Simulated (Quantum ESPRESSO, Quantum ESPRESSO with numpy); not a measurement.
# Carriers in ZnH2 (invented, CdI2 type), part 7 of 7

How do electrons and holes move in ZnH2 (invented, CdI2 type)? Find the band edges, their curvature and the transport coefficients against doping.

Quantum ESPRESSO 7.5; DFT PBEsol, scalar-relativistic, plane waves, GBRV ultrasoft pseudopotentials.

So far. Step 6 (Bands along a path): The path shows an indirect gap of 1.74 eV (valence top between K and Γ, conduction bottom at K). The least direct gap is 2.92 eV. Step 9 (Curvature at the band edges): The refined gap is 1.686 eV, 39 meV under the value on the ground-state mesh, which misses an extremum.

## Step 10: Transport from the interpolated bands

Boltzmann transport with one relaxation time: doping only moves the chemical potential, and τ drops out of the Seebeck and Hall coefficients.

This step: DFT PBEsol, scalar-relativistic, plane waves, GBRV ultrasoft pseudopotentials (Quantum ESPRESSO with numpy post-processing).

This step gave:

| Quantity | Value |
| --- | --- |
| hole density-of-states mass at 300 K | 2.05 m_e, all valleys |
| electron density-of-states mass at 300 K | 0.677 m_e, all valleys; rough where light |
| gap used | 1.686 eV |

Rigid bands, constant relaxation time; rows that the mesh does not resolve are left out; y agrees with x. Transport, by row, the first 40 of 45 rows:

```
T (K)  doping (cm^-3, + holes)  mu - E_VBM (eV)  S x (uV/K)  S z (uV/K)  sigma/tau x (1/(Ω m s))  sigma/tau z (1/(Ω m s))  kappa_e/tau x (W/(m K s))  kappa_e/tau z (W/(m K s))  S² sigma/tau x (W/(m K² s))  S² sigma/tau z (W/(m K² s))  R_H, B along z (cm³/C)  Lorenz number (1e-8 V²/K²)  conductivity mass (m_e)  minority/majority carriers  mean S with tau ~ 1/DOS (uV/K)
  300                 -1.00e21            2.182       -27.8         -22                  1.08e20                  1.38e19                    8.03e14                    1.06e14                      8.29e10                       6.69e9                -0.00607                        2.49                    0.369                    1.60e-38                            -3.4
  300                 -1.00e19            1.684      -247.1      -246.1                  1.28e18                  1.80e17                    7.33e12                    1.02e12                      7.83e10                      1.09e10                  -0.622                        1.91                    0.308                    3.80e-28                          -207.3
  300                 -3.00e18            1.648        -347      -346.4                  3.85e17                  5.40e16                    2.16e12                    2.99e11                      4.63e10                       6.48e9                   -2.08                        1.87                    0.308                    5.10e-27                            -307
  300                 -1.00e18            1.618      -440.6      -440.1                  1.28e17                  1.80e16                    7.14e11                    9.88e10                      2.49e10                       3.48e9                   -6.23                        1.85                    0.308                    4.80e-26                          -400.6
  300                 -1.00e17            1.558      -638.5        -638                  1.28e16                  1.80e15                    7.12e10                     9.85e9                       5.23e9                       7.32e8                   -62.3                        1.85                    0.308                    4.90e-24                          -598.6
  300                  1.00e17           0.1706       787.4       785.7                  6.54e15                  2.80e15                    3.69e10                    1.58e10                       4.06e9                       1.73e9                    50.4                        1.88                    0.532                    4.90e-24                           738.1
  300                  1.00e18            0.111       589.1       587.4                  6.54e16                  2.80e16                    3.69e11                    1.58e11                      2.27e10                       9.66e9                    5.04                        1.88                    0.532                    4.90e-26                           539.8
  300                  3.00e18           0.0823       494.6         493                  1.96e17                  8.40e16                    1.11e12                    4.73e11                      4.80e10                      2.04e10                    1.68                        1.88                    0.532                    5.40e-27                           445.5
  300                  1.00e19           0.0504       391.6         390                  6.54e17                  2.80e17                    3.71e12                    1.58e12                      1.00e11                      4.25e10                   0.504                        1.89                    0.532                    4.70e-28                           342.9
  300                  3.00e19           0.0195         299       297.4                  1.96e18                  8.38e17                    1.13e13                    4.80e12                      1.76e11                      7.42e10                   0.168                        1.91                    0.532                    4.80e-29                           251.6
  300                  1.00e20          -0.0198       202.1       200.9                  6.54e18                  2.78e18                    3.88e13                    1.65e13                      2.67e11                      1.12e11                  0.0499                        1.97                    0.533                    3.10e-30                           158.5
  300                  3.00e20          -0.0701         125       124.4                  1.95e19                  8.25e18                    1.24e14                    5.24e13                      3.05e11                      1.28e11                  0.0163                        2.11                    0.537                    1.50e-31                            87.7
  300                  1.00e21           -0.165        66.4        66.3                  6.30e19                  2.65e19                    4.38e14                    1.85e14                      2.77e11                      1.16e11                 0.00445                        2.32                    0.554                    1.10e-33                            35.7
  600                 -1.00e21            2.169       -53.2       -58.2                  1.07e20                  1.42e19                    1.69e15                    2.45e14                      3.04e11                      4.80e10                -0.00599                        2.64                    0.369                    1.30e-19                            -3.3
  600                 -3.00e20            1.911       -87.4       -85.2                  3.56e19                  4.85e18                    4.74e14                    6.42e13                      2.72e11                      3.52e10                 -0.0205                        2.22                    0.334                    6.50e-17                           -53.2
  600                 -1.00e20            1.777      -152.5      -150.9                  1.23e19                  1.70e18                    1.49e14                    2.04e13                      2.87e11                      3.87e10                 -0.0617                        2.02                    0.321                    2.60e-15                            -113
  600                 -3.00e19            1.685      -243.5      -241.9                  3.75e18                  5.20e17                    4.29e13                    5.87e12                      2.22e11                      3.04e10                  -0.206                         1.9                    0.316                    5.10e-14                          -199.2
  600                 -1.00e19            1.619      -334.2      -332.6                  1.26e18                  1.74e17                    1.41e13                    1.93e12                      1.40e11                      1.93e10                  -0.619                        1.87                    0.315                    5.50e-13                          -288.4
  600                 -3.00e18            1.554      -436.5      -434.9                  3.77e17                  5.24e16                    4.19e12                    5.74e11                      7.18e10                       9.91e9                   -2.06                        1.85                    0.315                    6.50e-12                          -390.2
  600                 -1.00e18            1.496      -530.8      -529.2                  1.26e17                  1.75e16                    1.39e12                    1.91e11                      3.54e10                       4.89e9                   -6.19                        1.85                    0.315                    5.90e-11                          -484.3
  600                 -1.00e17            1.377        -729      -727.4                  1.26e16                  1.75e15                    1.39e11                    1.91e10                       6.68e9                       9.25e8                   -61.9                        1.84                    0.314                     6.00e-9                          -682.5
  600                  1.00e17           0.3976       883.2       882.3                  6.41e15                  2.72e15                    7.57e10                    3.20e10                       5.00e9                       2.11e9                    47.2                        1.97                    0.544                     6.00e-9                           826.5
  600                  1.00e18           0.2785       684.8       683.9                  6.41e16                  2.72e16                    7.57e11                    3.20e11                      3.01e10                      1.27e10                    4.72                        1.97                    0.544                    6.00e-11                           628.1
  600                  3.00e18           0.2215       590.2       589.3                  1.92e17                  8.14e16                    2.27e12                    9.59e11                      6.70e10                      2.83e10                    1.57                        1.97                    0.544                    6.60e-12                           533.5
  600                  1.00e19           0.1587       486.8       485.9                  6.41e17                  2.71e17                    7.58e12                    3.20e12                      1.52e11                      6.41e10                   0.472                        1.97                    0.544                    5.90e-13                           430.2
  600                  3.00e19           0.1003         393       392.1                  1.92e18                  8.13e17                    2.28e13                    9.64e12                      2.97e11                      1.25e11                   0.157                        1.98                    0.545                    6.40e-14                           336.6
  600                  1.00e20           0.0326       292.1       291.3                  6.39e18                  2.70e18                    7.69e13                    3.24e13                      5.45e11                      2.29e11                  0.0467                        2.01                    0.546                    5.20e-15                           236.6
  600                  3.00e20          -0.0392       205.4       204.8                  1.90e19                  8.03e18                    2.37e14                    9.97e13                      8.03e11                      3.37e11                  0.0152                        2.07                     0.55                    4.30e-16                           151.5
  600                  1.00e21          -0.1481         126       125.6                  6.17e19                  2.60e19                    8.28e14                    3.46e14                      9.81e11                      4.10e11                 0.00419                        2.23                    0.566                    1.60e-17                            74.4
  900                 -1.00e21            2.147       -84.2       -97.1                  1.06e20                  1.46e19                    2.55e15                    4.02e14                      7.55e11                      1.38e11                -0.00586                        2.69                    0.371                    4.10e-13                           -12.9
  900                 -3.00e20            1.892      -126.9      -126.8                  3.49e19                  4.74e18                    7.11e14                    1.02e14                      5.62e11                      7.62e10                 -0.0204                        2.27                     0.34                    3.60e-11                             -78
  900                 -1.00e20            1.744      -200.7      -199.4                  1.20e19                  1.65e18                    2.22e14                    3.12e13                      4.85e11                      6.56e10                 -0.0616                        2.05                    0.329                    7.40e-10                          -151.3
  900                 -3.00e19            1.626      -296.3      -294.9                  3.66e18                  5.03e17                    6.46e13                    9.03e12                      3.21e11                      4.38e10                  -0.206                        1.97                    0.325                     1.10e-8                          -245.4
  900                 -1.00e19            1.534      -388.6      -387.1                  1.22e18                  1.69e17                    2.13e13                    2.98e12                      1.85e11                      2.53e10                  -0.618                        1.94                    0.323                     1.10e-7                          -337.1
  900                 -3.00e18            1.438      -491.5        -490                  3.67e17                  5.06e16                    6.37e12                    8.89e11                      8.87e10                      1.22e10                   -2.06                        1.93                    0.323                     1.30e-6                          -439.8
  900                 -1.00e18            1.352        -586      -584.4                  1.22e17                  1.69e16                    2.12e12                    2.97e11                      4.21e10                       5.77e9                   -6.18                        1.93                    0.323                     1.10e-5                          -534.2
  900                 -1.00e17            1.173      -782.8      -778.5                  1.23e16                  1.69e15                    2.47e11                    4.41e10                       7.52e9                       1.03e9                   -61.6                        2.28                    0.323                      0.0012                          -732.1
  900                  1.00e17           0.6485       940.4       942.1                  6.24e15                  2.62e15                    1.83e11                    5.63e10                       5.51e9                       2.33e9                    42.7                        3.11                    0.561                      0.0012                           852.1
  900                  1.00e18             0.47       747.3       745.5                  6.21e16                  2.62e16                    1.15e12                    4.69e11                      3.47e10                      1.45e10                    4.33                        2.05                    0.562                     1.20e-5                           680.2
  900                  3.00e18           0.3846       652.7       650.9                  1.86e17                  7.85e16                    3.45e12                    1.41e12                      7.94e10                      3.33e10                    1.44                        2.04                    0.562                     1.30e-6                           585.9
```

Mean of the diagonal. Table of Seebeck coefficient by p-type doping:

```
p-type doping (cm^-3)  300 K (μV/K)  600 K (μV/K)  900 K (μV/K)
               1.0e17           787           883           941
               1.0e18           588           684           747
               3.0e18           494           590           652
               1.0e19           391           486           549
               3.0e19           298           393           454
               1.0e20           202           292           352
               3.0e20           125           205           263
               1.0e21          66.3           126           175
```

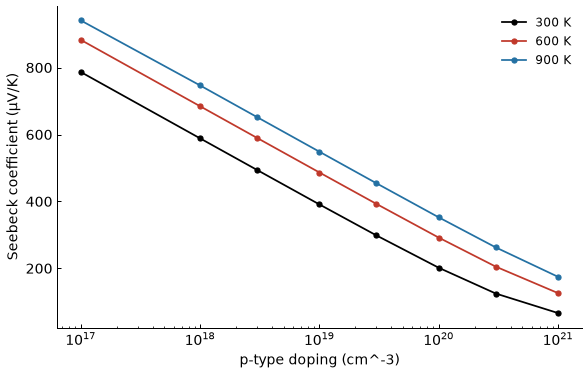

Seebeck coefficient, plotted against p-type doping.

The density of states has structure finer than the step of the table below, so its rows give means over 0.2 eV, whole bins alone (the curve runs from -1.5 to 3.18 eV). Peaks (eV: height): -0.92: 1.60, 2.84: 0.93.

Table of density of states by energy, zero at the valence-band maximum; means over each step:

```
energy (eV)  density of states (states/eV/cell)
       -1.4                               0.537
       -1.2                               0.984
       -1.0                                1.51
       -0.8                                1.33
       -0.6                                1.05
       -0.4                               0.672
       -0.2                               0.309
        0.0                              0.0592
        0.2                                   0
        0.4                                   0
        0.6                                   0
        0.8                                   0
        1.0                                   0
        1.2                                   0
        1.4                                   0
        1.6                              7.5e-4
        1.8                              0.0345
        2.0                              0.0662
        2.2                               0.110
        2.4                               0.293
        2.6                               0.495
        2.8                               0.768
        3.0                               0.709
```

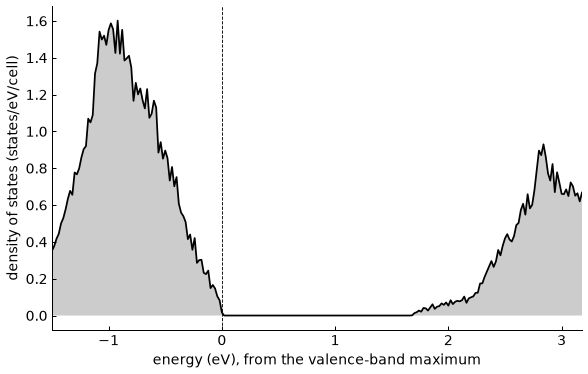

Density of states against energy.

Settings: bands on 18×18×10 points, 1863 star functions (5 a point), sums on 96×96×55; no shift of the gap.

The thermal density-of-states mass of electrons, 0.68 mₑ, agrees with 0.66 mₑ from the curvature and the valley count.

## Step 11: Outcome

```json
{
  "gap": "1.686 eV, indirect",
  "valence-band maximum": "Γ–K at 0.70",
  "conduction-band minimum": "K",
  "electron masses (mₑ)": "0.214, 0.214, 1.54",
  "electron valleys": "2",
  "hole masses (mₑ)": "0.32, 0.569, 1.14",
  "hole valleys": "6",
  "Seebeck coefficient at 300 K, n-type 1e19 cm⁻³ (x, y, z)": "-247, -247, -246 µV/K",
  "Seebeck coefficient at 300 K, p-type 1e19 cm⁻³ (x, y, z)": "392, 392, 390 µV/K"
}
```

What this shows: ZnH2 (invented, CdI2 type) has an indirect gap of 1.69 eV at this level, from Γ–K at 0.70 to K, with conductivity masses of 0.30 mₑ (from the curvature) for electrons and 0.52 mₑ for holes. The conduction valley is strongly anisotropic: its heaviest mass is 7.2 times its lightest. Between 1e17 and 1e18 cm⁻³ the Seebeck coefficient of holes falls by 198 µV/K, the (k/e) ln 10 = 198 µV/K a decade of a non-degenerate gas. Semilocal functionals usually give gaps that are too small, and light masses that are too light along with them. The structure was built on a prototype and is not known to exist; its stability against other structures was not tested.

Measured cost of this study's runs, whether or not they are used above (Quantum ESPRESSO's pw.x, PBEsol, ZnH2, 3 atoms, cutoff 45 Ry), all on 4 MPI ranks of Arm Neoverse V1, shared host:

| run | k-mesh | dense mesh | runs | wall time |
| --- | --- | --- | --- | --- |
| SCF | 6×6×4 | – | 1 | 2.5 s |
| cell relaxation | 9×9×6 | – | 1 | 91 s |
| SCF | 9×9×6 | – | 1 | 4.8 s |
| states at fixed density | 18×18×10 | 18×18×10 | 1 | 11 s |
| bands at fixed density | – | – | 4 | 1.9 to 5 s each |

Each time is that of one step. Some steps read the files of earlier runs, which need not all be listed here.

[Launcher and loader lines and one remark on files are left out of these logs.]

[Logs are printed without paths, hosts, clocks, repeated set-up lines and the standing remarks that a program may print on its own settings, such as how far it seeks lower states.]

[Hosts, paths, dates, database ids (printed as entryN), source tags and the programs' standing remarks are cut or masked in the printed files.]
